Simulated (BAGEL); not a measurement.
**CH3F2OSi (SMILES FC(F)O[SiH2]): ROHF/6-31G(d) (density fitting with qzvpp-jkfit, spherical functions)**

What is the energy change on altering one bond length of CH3F2OSi at ROHF/6-31G* (density fitting with qzvpp-jkfit, spherical functions)? 

The results are computed with BAGEL 1.2.2.

2 further runs of the same task are left out: 2 set aside as unsound or not needed.

**1. The structure to begin with**

CH3F2OSi has 8 atoms, charge 0, and is taken as a doublet. As SMILES, `FC(F)O[SiH2]`. The shape is that of a GFN2-xTB optimisation. This is one conformer, not always the lowest.

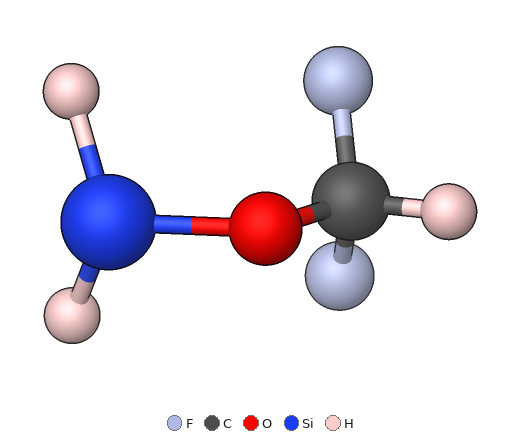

Viewed from a chosen angle; fluorine light blue, carbon dark grey, oxygen red, silicon blue, hydrogen pink.

**2. A single-point energy at ROHF/6-31G(d) (density fitting with qzvpp-jkfit, spherical functions)**

Input file input.json:

```json
{ "bagel" : [

{
  "title" : "molecule",
  "basis" : "6-31gs.json",
  "df_basis" : "qzvpp-jkfit",
  "angstrom" : "true",
  "geometry" : [
    { "atom" : "F", "xyz" : [   -0.742380,   -0.027610,    1.508330 ] },
    { "atom" : "C", "xyz" : [    0.495760,   -0.074510,    0.948240 ] },
    { "atom" : "F", "xyz" : [    0.843410,    1.230120,    0.789810 ] },
    { "atom" : "O", "xyz" : [    0.501220,   -0.733530,   -0.192590 ] },
    { "atom" : "Si", "xyz" : [   -0.428250,   -0.335170,   -1.522540 ] },
    { "atom" : "H", "xyz" : [    1.184090,   -0.518660,    1.685840 ] },
    { "atom" : "H", "xyz" : [   -1.833240,   -0.506560,   -1.195530 ] },
    { "atom" : "H", "xyz" : [   -0.020600,    0.965910,   -2.021550 ] }
  ]
},
{ "title" : "rohf", "nopen" : 1 },
{ "title" : "print", "file" : "orbitals.molden", "orbitals" : "true" }

]}
```

The basis set 6-31G* is read from a file made from the Basis Set Exchange's data (not shown).

Run with:

```bash
BAGEL_NUM_THREADS=1 BAGEL input.json > input.out
```

Log:

```text
* using 1 threads per process

  ===============================================================
  ===============================================================

  *** Geometry ***

  { "atom" : "F", "xyz" : [     -1.402895,     -0.052175,      2.850331 ] },
  { "atom" : "C", "xyz" : [      0.936851,     -0.140803,      1.791914 ] },
  { "atom" : "F", "xyz" : [      1.593814,      2.324590,      1.492525 ] },
  { "atom" : "O", "xyz" : [      0.947169,     -1.386171,     -0.363942 ] },
  { "atom" : "Si", "xyz" : [     -0.809275,     -0.633380,     -2.877184 ] },
  { "atom" : "H", "xyz" : [      2.237606,     -0.980125,      3.185776 ] },
  { "atom" : "H", "xyz" : [     -3.464322,     -0.957260,     -2.259224 ] },
  { "atom" : "H", "xyz" : [     -0.038928,      1.825305,     -3.820176 ] },

  Number of auxiliary basis functions:      488

  Since a DF basis is specified, we compute 2- and 3-index integrals:
    o Being stored without compression. Storage requirement is 0.025 GB

  Number of basis functions:       80
  Number of electrons      :       49

    * METHOD: MOLECULE                             0.20

  *** Open-shell HF ***

  === Nuclear Repulsion ===
   244.8751470763

      * DIIS with orbital gradients will be used.

  === ROHF iteration (6-31gs.json) ===
      0       -601.99385139          0.04618055           0.11
      1       -602.17917407          0.02846952           0.11
      2       -602.23217554          0.01651173           0.11
      3       -602.25913021          0.00105812           0.11
      4       -602.25952908          0.00027598           0.11
      5       -602.25960614          0.00012737           0.11
      6       -602.25961770          0.00003265           0.11
      7       -602.25962464          0.00001104           0.11
      8       -602.25962652          0.00000429           0.11
      9       -602.25962697          0.00000151           0.11
     10       -602.25962714          0.00000066           0.11
     11       -602.25962717          0.00000030           0.11
     12       -602.25962717          0.00000011           0.11
     13       -602.25962717          0.00000005           0.11
     14       -602.25962716          0.00000002           0.11
     15       -602.25962716          0.00000001           0.11
    * SCF iteration converged.

    * S^2 (ROHF) is 0.7500

    * Permanent dipole moment:
           (   -0.080858,     0.322336,     0.379448) a.u.

    * METHOD: ROHF                                 1.84

    * METHOD: PRINT                                0.01

  ===============================================================
```

It took 2.2 s on 1 thread of Arm Neoverse V2, shared host; peak memory 0.11 GiB.

**3. The distorted shape at the same level**

Input file calc.json:

```json
{ "bagel" : [

{
  "title" : "molecule",
  "basis" : "6-31gs.json",
  "df_basis" : "qzvpp-jkfit",
  "angstrom" : true,
  "geometry" : [
    { "atom" : "F", "xyz" : [   -1.231569,   -1.588934,    2.107153 ] },
    { "atom" : "C", "xyz" : [    0.006571,   -1.635834,    1.547063 ] },
    { "atom" : "F", "xyz" : [    0.354221,   -0.331204,    1.388633 ] },
    { "atom" : "O", "xyz" : [    0.012031,   -2.294854,    0.406233 ] },
    { "atom" : "Si", "xyz" : [   -0.917439,   -1.896494,   -0.923717 ] },
    { "atom" : "H", "xyz" : [    0.694901,   -2.079984,    2.284663 ] },
    { "atom" : "H", "xyz" : [   -2.322429,   -2.067884,   -0.596707 ] },
    { "atom" : "H", "xyz" : [   -0.020600,    0.965910,   -2.021550 ] }
  ]
},
{ "title" : "rohf", "nopen" : 1 },
{ "title" : "print", "file" : "orbitals.molden", "orbitals" : true }

]}
```

The basis set 6-31G* is read from a file made from the Basis Set Exchange's data (not shown).

Run with:

```bash
BAGEL_NUM_THREADS=1 BAGEL calc.json > calc.out
```

Log:

```text
* using 1 threads per process

  ===============================================================
  ===============================================================

  *** Geometry ***

  { "atom" : "F", "xyz" : [     -2.327328,     -3.002650,      3.981942 ] },
  { "atom" : "C", "xyz" : [      0.012417,     -3.091278,      2.923525 ] },
  { "atom" : "F", "xyz" : [      0.669381,     -0.625885,      2.624136 ] },
  { "atom" : "O", "xyz" : [      0.022735,     -4.336646,      0.767669 ] },
  { "atom" : "Si", "xyz" : [     -1.733708,     -3.583854,     -1.745572 ] },
  { "atom" : "H", "xyz" : [      1.313173,     -3.930600,      4.317387 ] },
  { "atom" : "H", "xyz" : [     -4.388755,     -3.907734,     -1.127613 ] },
  { "atom" : "H", "xyz" : [     -0.038928,      1.825305,     -3.820176 ] },

  Number of auxiliary basis functions:      488

  Since a DF basis is specified, we compute 2- and 3-index integrals:
    o Being stored without compression. Storage requirement is 0.025 GB

  Number of basis functions:       80
  Number of electrons      :       49

    * METHOD: MOLECULE                             0.21

  *** Open-shell HF ***

  === Nuclear Repulsion ===
   240.4488759476

      * DIIS with orbital gradients will be used.

  === ROHF iteration (6-31gs.json) ===
      0       -601.79174610          0.04696442           0.12
      1       -602.02331639          0.02917281           0.11
      2       -602.10252646          0.01706897           0.11
      3       -602.14278025          0.00300080           0.12
      4       -602.15443012          0.00114331           0.11
      5       -602.15622010          0.00035134           0.12
      6       -602.15642300          0.00009874           0.11
      7       -602.15641567          0.00002908           0.11
      8       -602.15641577          0.00001034           0.12
      9       -602.15641623          0.00000463           0.12
     10       -602.15641671          0.00000257           0.12
     11       -602.15641678          0.00000124           0.11
     12       -602.15641682          0.00000050           0.11
     13       -602.15641679          0.00000018           0.11
     14       -602.15641677          0.00000007           0.11
     15       -602.15641677          0.00000003           0.11
     16       -602.15641677          0.00000001           0.11
     17       -602.15641677          0.00000000           0.11
    * SCF iteration converged.

    * S^2 (ROHF) is 0.7500

    * Permanent dipole moment:
           (    0.045720,     0.398136,    -0.149542) a.u.

    * METHOD: ROHF                                 2.21

    * METHOD: PRINT                                0.01

  ===============================================================
```

Run time: 2.6 s. Hardware: 1 thread of Arm Neoverse V2, shared host; peak memory 0.11 GiB.

**4. What came out**

At ROHF/6-31G* (density fitting with qzvpp-jkfit, spherical functions):

| quantity | value |
| --- | --- |
| first shape: total energy | -602.25963 Eh |
| first shape: dipole moment | 1.28 D |
| first shape: ⟨S²⟩ | 0.750 |
| distorted shape: total energy | -602.15642 Eh |
| distorted shape: dipole moment | 1.09 D |
| distorted shape: ⟨S²⟩ | 0.750 |
| energy change with the Si5–H8 bond stretched from 1.452 to 3.194 Å | 2.808 eV |

With the Si5–H8 bond stretched from 1.452 to 3.194 Å the energy rises by 2.81 eV (271 kJ/mol). The first shape isn't relaxed at this level, so the change isn't measured from a minimum.
